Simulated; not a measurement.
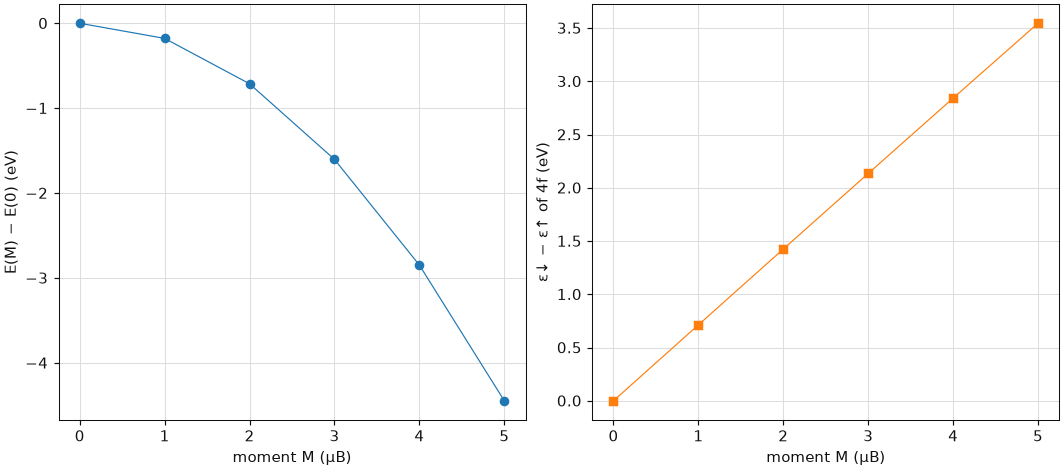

For Tb⁺ in [Xe] 4f9 6s1, the spin moment of the 4f shell is fixed at a series of values. Theory: scalar-relativistic Kohn-Sham, PBEsol, spin-polarised, spherical densities, point nucleus (computed with the in-house radial solver). The plot shows the energy and the exchange splitting.

**Describe both curves.**

The energy falls with the moment, to −4.45 eV at M = 5 μB, the largest moment run, in line with Hund's first rule (at fractional spins the functional's fractional-spin error adds to the fall). A fit E = −I M²/4 gives an exchange integral I of about 0.71 eV, and the exchange splitting grows nearly in proportion to M, to 3.55 eV (0.71 eV per μB).

Cost: 6 timed runs behind this took 0.24 to 0.25 s of wall time each (median 0.24 s), on one thread (processor not recorded).
